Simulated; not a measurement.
# Single-point calculation of C2H6

C2H6, multiplicity 3, computed with SVWN5/STO-3G, UKS.

The geometry is that of the parent species in another charge or spin state. The geometry comes from this level: PBE0-D4/def2-TZVP.

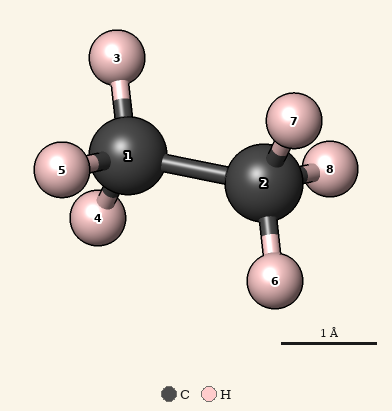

**Figure 1.** The structure (ball-and-stick view, seen at a tilt; atoms are numbered from 1 in the order of the input).

## Input
```yaml
crystal:
  periodic: [false, false, false]
  atoms:
    - {symbol: C, position_ang: [-0.326800, 0.132200, -0.672500]}
    - {symbol: C, position_ang: [0.326800, -0.132200, 0.672500]}
    - {symbol: H, position_ang: [0.070500, -0.529600, -1.445900]}
    - {symbol: H, position_ang: [-1.407100, -0.025700, -0.629000]}
    - {symbol: H, position_ang: [-0.158600, 1.160200, -1.002400]}
    - {symbol: H, position_ang: [-0.070400, 0.529600, 1.445900]}
    - {symbol: H, position_ang: [1.407100, 0.025600, 0.628900]}
    - {symbol: H, position_ang: [0.158500, -1.160100, 1.002500]}
basis:
  gaussian: {orbitals: STO-3G}
magnetization: {spin_polarized: true, initial_magnetization: 2}
hamiltonian: {xc: {name: SVWN5}}
accuracy: high
```

Machine: 1 thread of Arm Neoverse V1, 24 GiB of memory available, shared host.

Launched with:
```bash
dft run input.yaml --threads 1 --pin off --max-ram 2610MiB --events-out events.jsonl --progress --plain --runs-dir runs
```

## Output
```
Functional definition: SVWN5
  name "SVWN5"
  exchange = slater_x
  correlation = vwn5_c
278 factors; integrals over basis functions are off by at most 3.2e-8 eV
mean field evaluation 1: about -2107.9373 eV, gradient 4.9e0 eV
mean field evaluation 2: about -2106.7309 eV, gradient 9.9e0 eV
mean field evaluation 4: about -2108.3190 eV, gradient 4.5e0 eV
mean field evaluation 8: about -2108.8023 eV, gradient 1.7e0 eV
mean field evaluation 16: about -2108.8047 eV, gradient 1.8e-2 eV
mean field evaluation 32: about -2108.8047 eV, gradient 8.5e-7 eV
mean field evaluation 64: about -2108.7120 eV, gradient 1.1e0 eV
mean field evaluation 96: about -2108.0675 eV, gradient 1.7e-1 eV
mean field -2108.80471141 eV, -77.4971437452 hartree, gradient 9.5e-8 eV, S^2 2.000856; 10 other end points of the search recorded, 0 dependent functions left out
reference -2108.80471328 eV, -77.4971438140 hartree; 10, 8 occupied and 6, 8 virtual orbitals, 278 factors
Total energy: -2108.80471328 eV, -77.4971438140 hartree
```

## Summary

| quantity | value |
| --- | --- |
| outcome | converged |
| total energy | −77.497144 hartree |
| basis functions | 16 |
| ⟨S²⟩ | 2.001 |
| SCF solution under orbital rotations | stable |
| wall time | 5.1 s |
| peak memory | 0.11 GiB |
